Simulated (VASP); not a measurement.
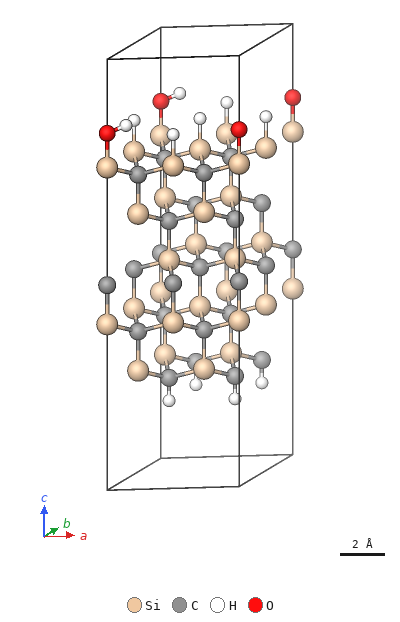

Figure 1. The input geometry (ball-and-stick view of the cell of the calculation, with the vacuum cut short, seen slightly off an axis).

Geometry relaxation of C$_{20}$H$_{8}$OSi$_{20}$ (part 1 of 6)

- system: C$_{20}$H$_{8}$OSi$_{20}$ (slab, 49 atoms in the cell)
- method: Kohn-Sham DFT of a periodic cell, PBE, VASP PAW PBE potentials, recommended (VASP 6.6.1)

The run did not end well.

### INCAR
```
SYSTEM = Si20H8C20O
PREC = Accurate
ENCUT = 450
EDIFF = 1E-6
ISMEAR = 0
SIGMA = 0.03
LREAL = .False.
LASPH = .True.
NELM = 100
ALGO = Normal
ISIF = 2
LWAVE = .False.
LCHARG = .False.
GGA = PE
IBRION = 2
NSW = 60
EDIFFG = -0.02
```

### KPOINTS
```
regular mesh
0
Gamma
  4 4 1
  0 0 0
```

### POSCAR
```
Si20H8C20O
1.0
    6.1620000000      0.0000000000      0.0000000000
    3.0810000000      5.3364485381      0.0000000000
    0.0000000000      0.0000000000     29.3020000000
Si C H O
20 20 8 1
Selective dynamics
Direct
    0.0000000000      0.0000000000      0.6757900485  T T T
    0.0000000000      0.5000000000      0.6757900485  T T T
    0.5000000000      0.0000000000      0.6757900485  T T T
    0.5000000000      0.5000000000      0.6757900485  T T T
    0.1666666667      0.1666666667      0.5898573476  T T T
    0.1666666667      0.6666666667      0.5898573476  T T T
    0.6666666667      0.1666666667      0.5898573476  T T T
    0.6666666667      0.6666666667      0.5898573476  T T T
    0.3333333333      0.3333333333      0.5039246468  T T T
    0.3333333333      0.8333333333      0.5039246468  T T T
    0.8333333333      0.3333333333      0.5039246468  T T T
    0.8333333333      0.8333333333      0.5039246468  T T T
    0.0000000000      0.0000000000      0.4179919459  T T T
    0.0000000000      0.5000000000      0.4179919459  T T T
    0.5000000000      0.0000000000      0.4179919459  T T T
    0.5000000000      0.5000000000      0.4179919459  T T T
    0.1666666667      0.1666666667      0.3320592451  F F F
    0.1666666667      0.6666666667      0.3320592451  F F F
    0.6666666667      0.1666666667      0.3320592451  F F F
    0.6666666667      0.6666666667      0.3320592451  F F F
    0.1666666667      0.1666666667      0.6542898096  T T T
    0.1666666667      0.6666666667      0.6542898096  T T T
    0.6666666667      0.1666666667      0.6542898096  T T T
    0.6666666667      0.6666666667      0.6542898096  T T T
    0.3333333333      0.3333333333      0.5683571087  T T T
    0.3333333333      0.8333333333      0.5683571087  T T T
    0.8333333333      0.3333333333      0.5683571087  T T T
    0.8333333333      0.8333333333      0.5683571087  T T T
    0.0000000000      0.0000000000      0.4824244079  T T T
    0.0000000000      0.5000000000      0.4824244079  T T T
    0.5000000000      0.0000000000      0.4824244079  T T T
    0.5000000000      0.5000000000      0.4824244079  T T T
    0.1666666667      0.1666666667      0.3964917071  T T T
    0.1666666667      0.6666666667      0.3964917071  T T T
    0.6666666667      0.1666666667      0.3964917071  T T T
    0.6666666667      0.6666666667      0.3964917071  T T T
    0.3333333333      0.3333333333      0.3105590062  F F F
    0.3333333333      0.8333333333      0.3105590062  F F F
    0.8333333333      0.3333333333      0.3105590062  F F F
    0.8333333333      0.8333333333      0.3105590062  F F F
    0.3333333333      0.3333333333      0.2730189066  F F F
    0.3333333333      0.8333333333      0.2730189066  F F F
    0.8333333333      0.3333333333      0.2730189066  F F F
    0.8333333333      0.8333333333      0.2730189066  F F F
    0.0000000000      0.5000000000      0.7269810934  T T T
    0.5000000000      0.0000000000      0.7269810934  T T T
    0.5000000000      0.5000000000      0.7269810934  T T T
    0.1273174207      0.0374781090      0.7423384069  T T T
    0.0000000000      0.0000000000      0.7321001979  T T T
```

Launched with:
```bash
cat potpaw_PBE.64/Si/POTCAR potpaw_PBE.64/C/POTCAR potpaw_PBE.64/H/POTCAR potpaw_PBE.64/O/POTCAR > POTCAR
mpirun -np 4 vasp_std > vasp.out
```

### OSZICAR
```
N       E                     dE             d eps       ncg     rms          rms(c)
DAV:   1     0.101628020875E+04    0.10163E+04   -0.67096E+04  2240   0.115E+03
DAV:   2    -0.223834583935E+03   -0.12401E+04   -0.11973E+04  3016   0.263E+02
DAV:   3    -0.370704910884E+03   -0.14687E+03   -0.14546E+03  2808   0.887E+01
DAV:   4    -0.378282050531E+03   -0.75771E+01   -0.75607E+01  2992   0.222E+01
DAV:   5    -0.378546245633E+03   -0.26420E+00   -0.26404E+00  3088   0.393E+00    0.407E+01
DAV:   6    -0.338853502592E+03    0.39693E+02   -0.13126E+02  2536   0.251E+01    0.186E+01
DAV:   7    -0.337237843303E+03    0.16157E+01   -0.12500E+01  2984   0.810E+00    0.803E+00
DAV:   8    -0.336837191625E+03    0.40065E+00   -0.11206E+00  2960   0.316E+00    0.273E+00
DAV:   9    -0.336722224203E+03    0.11497E+00   -0.21607E-01  2728   0.143E+00    0.503E-01
DAV:  10    -0.336711141582E+03    0.11083E-01   -0.37846E-02  2768   0.506E-01    0.383E-01
DAV:  11    -0.336699363293E+03    0.11778E-01   -0.13201E-02  2904   0.450E-01    0.174E-01
DAV:  12    -0.336694953711E+03    0.44096E-02   -0.66489E-03  2648   0.208E-01    0.148E-01
DAV:  13    -0.336694773923E+03    0.17979E-03   -0.70668E-03  2544   0.266E-01    0.111E-01
DAV:  14    -0.336696074479E+03   -0.13006E-02   -0.12755E-03  2592   0.126E-01    0.722E-02
DAV:  15    -0.336697805504E+03   -0.17310E-02   -0.87334E-04  2528   0.862E-02    0.335E-02
DAV:  16    -0.336699287412E+03   -0.14819E-02   -0.39291E-04  2648   0.639E-02    0.274E-02
DAV:  17    -0.336700317161E+03   -0.10297E-02   -0.12781E-04  2696   0.420E-02    0.105E-02
DAV:  18    -0.336700760800E+03   -0.44364E-03   -0.73616E-05  2592   0.200E-02    0.133E-02
DAV:  19    -0.336701091249E+03   -0.33045E-03   -0.22985E-05  2512   0.145E-02    0.450E-03
DAV:  20    -0.336701289091E+03   -0.19784E-03   -0.17687E-05  2480   0.979E-03    0.496E-03
DAV:  21    -0.336701397280E+03   -0.10819E-03   -0.50277E-06  2440   0.505E-03    0.265E-03
DAV:  22    -0.336701485778E+03   -0.88498E-04   -0.69718E-06  2520   0.609E-03    0.267E-03
DAV:  23    -0.336701523122E+03   -0.37344E-04   -0.13244E-06  2168   0.374E-03    0.914E-04
DAV:  24    -0.336701554321E+03   -0.31199E-04   -0.15512E-06  2000   0.246E-03    0.868E-04
DAV:  25    -0.336701563290E+03   -0.89689E-05   -0.16305E-07  1840   0.126E-03    0.292E-04
DAV:  26    -0.336701570494E+03   -0.72036E-05   -0.31316E-07  1704   0.102E-03    0.350E-04
DAV:  27    -0.336701571547E+03   -0.10535E-05   -0.44725E-08  1856   0.715E-04    0.103E-04
DAV:  28    -0.336701572016E+03   -0.46881E-06   -0.24616E-08  1600   0.346E-04
   1 F= -.33670157E+03 E0= -.33670157E+03  d E =-.336702E+03
       N       E                     dE             d eps       ncg     rms          rms(c)
DAV:   1    -0.336689509766E+03    0.12062E-01   -0.46580E+00  2240   0.653E+00    0.755E-01
DAV:   2    -0.336699144317E+03   -0.96346E-02   -0.20505E-01  2752   0.136E+00    0.508E-01
DAV:   3    -0.336695057313E+03    0.40870E-02   -0.14431E-02  2784   0.440E-01    0.318E-01
DAV:   4    -0.336693145456E+03    0.19119E-02   -0.11128E-02  2688   0.430E-01    0.129E-01
DAV:   5    -0.336693226227E+03   -0.80771E-04   -0.53941E-03  3040   0.241E-01    0.111E-01
DAV:   6    -0.336693191158E+03    0.35070E-04   -0.11166E-03  2832   0.974E-02    0.693E-02
DAV:   7    -0.336693195637E+03   -0.44797E-05   -0.99100E-05  2664   0.345E-02    0.448E-02
DAV:   8    -0.336693249920E+03   -0.54282E-04   -0.65107E-05  2640   0.330E-02    0.198E-02
DAV:   9    -0.336693314254E+03   -0.64334E-04   -0.65968E-05  3168   0.263E-02    0.968E-03
DAV:  10    -0.336693350247E+03   -0.35993E-04   -0.12075E-05  2640   0.104E-02    0.640E-03
DAV:  11    -0.336693381526E+03   -0.31279E-04   -0.46762E-06  2472   0.602E-03    0.320E-03
DAV:  12    -0.336693421037E+03   -0.39512E-04   -0.43058E-06  2480   0.433E-03    0.239E-03
DAV:  13    -0.336693440596E+03   -0.19559E-04   -0.15651E-06  2000   0.386E-03    0.152E-03
DAV:  14    -0.336693457641E+03   -0.17045E-04   -0.31994E-06  2480   0.422E-03    0.242E-03
DAV:  15    -0.336693462210E+03   -0.45689E-05   -0.38165E-07  1872   0.213E-03    0.127E-03
DAV:  16    -0.336693465262E+03   -0.30524E-05   -0.49995E-07  1824   0.148E-03    0.354E-04
DAV:  17    -0.336693466868E+03   -0.16058E-05   -0.80185E-08  1816   0.672E-04    0.385E-04
DAV:  18    -0.336693468953E+03   -0.20850E-05   -0.10342E-07  1776   0.624E-04    0.222E-04
DAV:  19    -0.336693469635E+03   -0.68194E-06   -0.68088E-08  1768   0.706E-04
   2 F= -.33669347E+03 E0= -.33669347E+03  d E =0.810238E-02
       N       E                     dE             d eps       ncg     rms          rms(c)
DAV:   1    -0.336718945581E+03   -0.25477E-01   -0.14080E+00  2240   0.360E+00    0.426E-01
DAV:   2    -0.336722042053E+03   -0.30965E-02   -0.63609E-02  2752   0.749E-01    0.270E-01
DAV:   3    -0.336720801482E+03    0.12406E-02   -0.43547E-03  2752   0.240E-01    0.167E-01
DAV:   4    -0.336720278868E+03    0.52261E-03   -0.37711E-03  2752   0.241E-01    0.764E-02
DAV:   5    -0.336720277634E+03    0.12340E-05   -0.16308E-03  2984   0.131E-01    0.661E-02
DAV:   6    -0.336720257124E+03    0.20510E-04   -0.37192E-04  2800   0.550E-02    0.423E-02
DAV:   7    -0.336720234282E+03    0.22842E-04   -0.34586E-05  2736   0.220E-02    0.255E-02
DAV:   8    -0.336720228574E+03    0.57075E-05   -0.23424E-05  2816   0.211E-02    0.116E-02
DAV:   9    -0.336720237674E+03   -0.90995E-05   -0.22964E-05  2816   0.150E-02    0.542E-03
DAV:  10    -0.336720242078E+03   -0.44046E-05   -0.27686E-06  2448   0.498E-03    0.351E-03
DAV:  11    -0.336720248983E+03   -0.69043E-05   -0.94474E-07  1816   0.271E-03    0.151E-03
DAV:  12    -0.336720254433E+03   -0.54507E-05   -0.48297E-07  1784   0.187E-03    0.890E-04
DAV:  13    -0.336720259558E+03   -0.51242E-05   -0.79889E-07  1768   0.287E-03    0.105E-03
DAV:  14    -0.336720261271E+03   -0.17132E-05   -0.37522E-07  1840   0.156E-03    0.120E-03
DAV:  15    -0.336720262564E+03   -0.12930E-05   -0.10187E-07  1664   0.920E-04    0.677E-04
DAV:  16    -0.336720263540E+03   -0.97668E-06   -0.11890E-07  1696   0.898E-04
   3 F= -.33672026E+03 E0= -.33672026E+03  d E =-.186915E-01
       N       E                     dE             d eps       ncg     rms          rms(c)
DAV:   1    -0.336729073429E+03   -0.88109E-02   -0.97923E-01  2240   0.289E+00    0.282E-01
DAV:   2    -0.336730837592E+03   -0.17642E-02   -0.22862E-02  2640   0.390E-01    0.128E-01
DAV:   3    -0.336730657251E+03    0.18034E-03   -0.62307E-04  2720   0.764E-02    0.776E-02
DAV:   4    -0.336730594404E+03    0.62847E-04   -0.36078E-04  2616   0.649E-02    0.192E-02
DAV:   5    -0.336730604404E+03   -0.99998E-05   -0.14164E-04  2704   0.330E-02    0.182E-02
DAV:   6    -0.336730603306E+03    0.10978E-05   -0.16562E-05  2728   0.128E-02    0.100E-02
DAV:   7    -0.336730607670E+03   -0.43641E-05   -0.61326E-06  2488   0.794E-03    0.451E-03
DAV:   8    -0.336730613249E+03   -0.55793E-05   -0.21431E-06  2192   0.674E-03    0.265E-03
DAV:   9    -0.336730617437E+03   -0.41874E-05   -0.21008E-06  2336   0.421E-03    0.217E-03
DAV:  10    -0.336730620936E+03   -0.34996E-05   -0.43448E-07  1776   0.233E-03    0.125E-03
DAV:  11    -0.336730629330E+03   -0.83940E-05   -0.12410E-06  2000   0.257E-03    0.198E-03
DAV:  12    -0.336730633307E+03   -0.39767E-05   -0.37830E-07  1864   0.301E-03    0.828E-04
DAV:  13    -0.336730636567E+03   -0.32600E-05   -0.11542E-06  2056   0.290E-03    0.180E-03
DAV:  14    -0.336730638216E+03   -0.16494E-05   -0.20607E-07  1816   0.181E-03    0.726E-04
DAV:  15    -0.336730640031E+03   -0.18147E-05   -0.19555E-07  1656   0.103E-03    0.209E-04
DAV:  16    -0.336730641082E+03   -0.10507E-05   -0.45579E-08  1800   0.566E-04    0.170E-04
DAV:  17    -0.336730642326E+03   -0.12442E-05   -0.39261E-08  1736   0.432E-04    0.293E-04
DAV:  18    -0.336730642858E+03   -0.53160E-06   -0.10511E-08  1792   0.332E-04
   4 F= -.33673064E+03 E0= -.33673064E+03  d E =-.103793E-01
       N       E                     dE             d eps       ncg     rms          rms(c)
DAV:   1    -0.336732190455E+03   -0.15481E-02   -0.68530E-01  2240   0.241E+00    0.237E-01
DAV:   2    -0.336733410629E+03   -0.12202E-02   -0.15961E-02  2688   0.325E-01    0.107E-01
DAV:   3    -0.336733281553E+03    0.12908E-03   -0.41521E-04  2728   0.629E-02    0.654E-02
DAV:   4    -0.336733237130E+03    0.44423E-04   -0.28402E-04  2600   0.575E-02    0.155E-02
DAV:   5    -0.336733244822E+03   -0.76916E-05   -0.10509E-04  2704   0.281E-02    0.159E-02
DAV:   6    -0.336733243853E+03    0.96925E-06   -0.12814E-05  2664   0.111E-02    0.866E-03
DAV:   7    -0.336733246960E+03   -0.31073E-05   -0.35281E-06  2472   0.649E-03    0.387E-03
DAV:   8    -0.336733251390E+03   -0.44298E-05   -0.16370E-06  2080   0.571E-03    0.204E-03
DAV:   9    -0.336733254687E+03   -0.32976E-05   -0.12601E-06  2064   0.329E-03    0.168E-03
DAV:  10    -0.336733257776E+03   -0.30884E-05   -0.27763E-07  1720   0.166E-03    0.978E-04
DAV:  11    -0.336733264465E+03   -0.66897E-05   -0.88119E-07  1840   0.208E-03    0.137E-03
DAV:  12    -0.336733267087E+03   -0.26214E-05   -0.26475E-07  1816   0.234E-03    0.586E-04
DAV:  13    -0.336733269775E+03   -0.26886E-05   -0.61776E-07  1760   0.219E-03    0.131E-03
DAV:  14    -0.336733270785E+03   -0.10099E-05   -0.10449E-07  1800   0.125E-03    0.698E-04
DAV:  15    -0.336733272184E+03   -0.13989E-05   -0.20991E-07  1672   0.119E-03    0.320E-04
DAV:  16    -0.336733272811E+03   -0.62655E-06   -0.26074E-08  1768   0.462E-04
   5 F= -.33673327E+03 E0= -.33673327E+03  d E =-.130093E-01
       N       E                     dE             d eps       ncg     rms          rms(c)
DAV:   1    -0.336737525471E+03   -0.42533E-02   -0.53658E-01  2240   0.203E+00    0.177E-01
DAV:   2    -0.336738832755E+03   -0.13073E-02   -0.15913E-02  2608   0.301E-01    0.998E-02
DAV:   3    -0.336738757885E+03    0.74869E-04   -0.50593E-04  2720   0.707E-02    0.613E-02
DAV:   4    -0.336738739779E+03    0.18107E-04   -0.16089E-04  2648   0.422E-02    0.232E-02
DAV:   5    -0.336738747823E+03   -0.80445E-05   -0.65149E-05  2608   0.203E-02    0.121E-02
DAV:   6    -0.336738747472E+03    0.35108E-06   -0.18661E-05  2624   0.135E-02    0.696E-03
DAV:   7    -0.336738748585E+03   -0.11129E-05   -0.32949E-06  2392   0.516E-03    0.459E-03
DAV:   8    -0.336738750097E+03   -0.15121E-05   -0.13104E-06  2120   0.443E-03    0.155E-03
DAV:   9    -0.336738751668E+03   -0.15708E-05   -0.71469E-07  1808   0.252E-03    0.856E-04
DAV:  10    -0.336738753667E+03   -0.19988E-05   -0.22287E-07  1696   0.118E-03    0.383E-04
DAV:  11    -0.336738754989E+03   -0.13221E-05   -0.10269E-07  1736   0.711E-04    0.499E-04
DAV:  12    -0.336738757490E+03   -0.25009E-05   -0.15316E-07  1648   0.110E-03    0.215E-04
DAV:  13    -0.336738758262E+03   -0.77243E-06   -0.69135E-08  1824   0.560E-04
   6 F= -.33673876E+03 E0= -.33673876E+03  d E =-.548545E-02
       N       E                     dE             d eps       ncg     rms          rms(c)
DAV:   1    -0.336739318869E+03   -0.56138E-03   -0.37962E-01  2240   0.170E+00    0.149E-01
DAV:   2    -0.336740214764E+03   -0.89590E-03   -0.10998E-02  2608   0.252E-01    0.835E-02
DAV:   3    -0.336740163295E+03    0.51469E-04   -0.34709E-04  2688   0.586E-02    0.513E-02
DAV:   4    -0.336740151326E+03    0.11969E-04   -0.11787E-04  2664   0.360E-02    0.190E-02
DAV:   5    -0.336740157260E+03   -0.59341E-05   -0.45368E-05  2584   0.169E-02    0.102E-02
DAV:   6    -0.336740157163E+03    0.97069E-07   -0.13114E-05  2608   0.113E-02    0.586E-03
DAV:   7    -0.336740158061E+03   -0.89852E-06   -0.21268E-06  2304   0.434E-03
   7 F= -.33674016E+03 E0= -.33674016E+03  d E =-.688525E-02
       N       E                     dE             d eps       ncg     rms          rms(c)
DAV:   1    -0.336744188574E+03   -0.40314E-02   -0.18794E-01  2256   0.124E+00    0.117E-01
DAV:   2    -0.336744563298E+03   -0.37472E-03   -0.46758E-03  2664   0.183E-01    0.739E-02
DAV:   3    -0.336744536586E+03    0.26712E-04   -0.27947E-04  2672   0.566E-02    0.425E-02
DAV:   4    -0.336744542174E+03   -0.55877E-05   -0.83875E-05  2632   0.275E-02    0.161E-02
DAV:   5    -0.336744545758E+03   -0.35839E-05   -0.15942E-05  2600   0.121E-02    0.668E-03
DAV:   6    -0.336744548294E+03   -0.25362E-05   -0.33937E-06  2344   0.658E-03    0.365E-03
DAV:   7    -0.336744551560E+03   -0.32659E-05   -0.89842E-07  1792   0.282E-03    0.191E-03
DAV:   8    -0.336744555049E+03   -0.34887E-05   -0.59007E-07  1952   0.205E-03    0.785E-04
DAV:   9    -0.336744557658E+03   -0.26093E-05   -0.15385E-07  1760   0.107E-03    0.585E-04
DAV:  10    -0.336744562005E+03   -0.43471E-05   -0.30331E-07  1696   0.136E-03    0.417E-04
DAV:  11    -0.336744564091E+03   -0.20862E-05   -0.15710E-07  1800   0.107E-03    0.349E-04
DAV:  12    -0.336744565546E+03   -0.14549E-05   -0.68659E-08  1720   0.532E-04    0.235E-04
DAV:  13    -0.336744566471E+03   -0.92463E-06   -0.49550E-08  1768   0.459E-04
   8 F= -.33674457E+03 E0= -.33674457E+03  d E =-.440841E-02
       N       E                     dE             d eps       ncg     rms          rms(c)
DAV:   1    -0.336745658892E+03   -0.10933E-02   -0.19958E-01  2256   0.128E+00    0.121E-01
DAV:   2    -0.336746060095E+03   -0.40120E-03   -0.49865E-03  2712   0.188E-01    0.764E-02
DAV:   3    -0.336746031456E+03    0.28638E-04   -0.30302E-04  2712   0.589E-02    0.440E-02
DAV:   4    -0.336746036683E+03   -0.52263E-05   -0.89371E-05  2624   0.283E-02    0.169E-02
DAV:   5    -0.336746039258E+03   -0.25753E-05   -0.17347E-05  2696   0.126E-02    0.678E-03
DAV:   6    -0.336746040631E+03   -0.13728E-05   -0.34613E-06  2328   0.659E-03    0.376E-03
DAV:   7    -0.336746042607E+03   -0.19765E-05   -0.89635E-07  1784   0.286E-03    0.197E-03
DAV:   8    -0.336746044761E+03   -0.21539E-05   -0.53513E-07  1928   0.205E-03    0.736E-04
DAV:   9    -0.336746046520E+03   -0.17589E-05   -0.15102E-07  1776   0.109E-03    0.543E-04
DAV:  10    -0.336746049380E+03   -0.28598E-05   -0.21639E-07  1696   0.120E-03    0.382E-04
DAV:  11    -0.336746050774E+03   -0.13946E-05   -0.10826E-07  1808   0.918E-04    0.296E-04
DAV:  12    -0.336746051986E+03   -0.12120E-05   -0.56930E-08  1696   0.475E-04    0.180E-04
DAV:  13    -0.336746052794E+03   -0.80708E-06   -0.44092E-08  1728   0.393E-04
   9 F= -.33674605E+03 E0= -.33674605E+03  d E =-.589473E-02
       N       E                     dE             d eps       ncg     rms          rms(c)
DAV:   1    -0.336748065483E+03   -0.20135E-02   -0.16481E-01  2240   0.113E+00    0.113E-01
DAV:   2    -0.336748429775E+03   -0.36429E-03   -0.41766E-03  2648   0.157E-01    0.492E-02
DAV:   3    -0.336748408518E+03    0.21257E-04   -0.89223E-05  2720   0.325E-02    0.309E-02
DAV:   4    -0.336748409555E+03   -0.10367E-05   -0.58369E-05  2616   0.292E-02    0.664E-03
DAV:   5    -0.336748412933E+03   -0.33783E-05   -0.28953E-05  2632   0.148E-02    0.771E-03
DAV:   6    -0.336748412997E+03   -0.63865E-07   -0.15559E-06  1768   0.409E-03
  10 F= -.33674841E+03 E0= -.33674841E+03  d E =-.236020E-02
       N       E                     dE             d eps       ncg     rms          rms(c)
DAV:   1    -0.336748734573E+03   -0.32164E-03   -0.14811E+00  2240   0.339E+00    0.338E-01
DAV:   2    -0.336752057654E+03   -0.33231E-02   -0.37580E-02  2648   0.471E-01    0.147E-01
DAV:   3    -0.336751882711E+03    0.17494E-03   -0.80334E-04  2688   0.979E-02    0.928E-02
DAV:   4    -0.336751860196E+03    0.22515E-04   -0.54789E-04  2632   0.906E-02    0.204E-02
DAV:   5    -0.336751888109E+03   -0.27913E-04   -0.26753E-04  2632   0.449E-02    0.240E-02
DAV:   6    -0.336751887923E+03    0.18611E-06   -0.18429E-05  3024   0.129E-02    0.181E-02
```

The PBE relaxation behind this (49 atoms in its input) was stopped at its time limit after 2.5 h of wall time on 4 MPI ranks of Intel Xeon Platinum 8488C (Sapphire Rapids). The host was shared with other jobs.
